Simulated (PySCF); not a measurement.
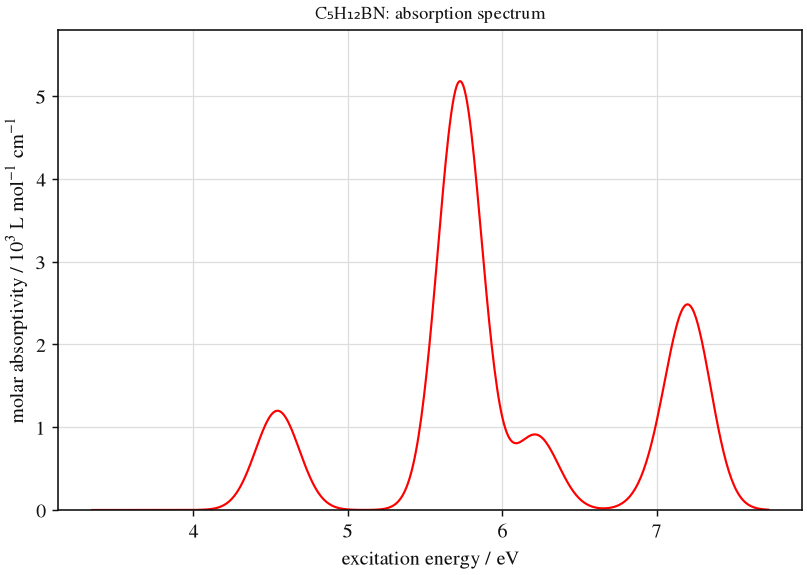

Computed absorption of C₅H₁₂BN, SMILES C/N=C\CB(C)C. Vertical TDDFT excitations, PBE0/def2-SVPD in PySCF, at a GFN2-xTB geometry (no frequency check), gas phase. The lowest 8 singlet states are shown; each is broadened by a Gaussian of 1/e half-width 0.20 eV.

Which of the computed transitions is the brightest, and what character does the calculation give it?

Answer. S2 at 5.72 eV (217 nm), f = 0.055, mixed, the largest part being HOMO → LUMO+2 (35 %).

Does any vertical transition fall in the visible?

Answer. No singlet lies below 3.1 eV (beyond 400 nm), so at this level no vertical transition falls in the visible.

Caveats: states above the negative HOMO energy depend on the basis; the tight-binding geometry is rougher than a DFT one and adds to the error; one conformer of a flexible molecule; core orbitals are frozen in the response.

Time and hardware: the TDDFT PBE0/def2-SVPD run behind this (19 atoms in its input) took 51 s of wall time on one thread of Arm Neoverse V1, with a peak memory of 0.99 GiB. The host was shared with other jobs.
